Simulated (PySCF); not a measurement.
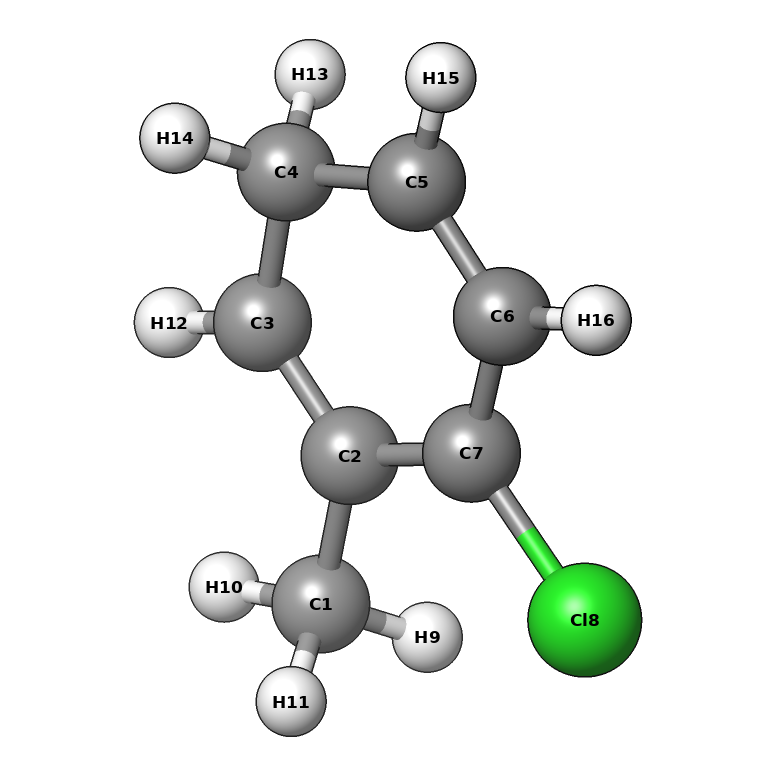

State: neutral, doublet. Computed geometry: GFN2-xTB optimisation. No frequency run is at hand to confirm it as a minimum. Method: UKS B3LYP, pcH-1 on C Cl H, non-relativistic (PySCF 2.14.0).

Give the isotropic hyperfine couplings (Fermi-contact term alone) of C1, C2, C3, C4, C5, C6, C7, Cl8, H9, H10, H11, H12, H13, H14, H15, H16.

```
atom  isotope  a_iso (MHz)
  C1      13C          4.3
  C2      13C        −36.7
  C3      13C         35.3
  C4      13C        −31.8
  C5      13C         35.8
  C6      13C        −36.6
  C7      13C         60.4
 Cl8     35Cl          3.5
  H9       1H        −13.7
 H10       1H         −1.7
 H11       1H        −13.7
 H12       1H        −26.7
 H13       1H        145.8
 H14       1H        145.8
 H15       1H        −27.0
 H16       1H          9.7
```

Cost: the PySCF run behind this (16 atoms in its input) took 1.8 min of wall time on one thread of Arm Neoverse V2, with a peak memory of 0.96 GiB. The host was shared with other jobs, which can slow a run.
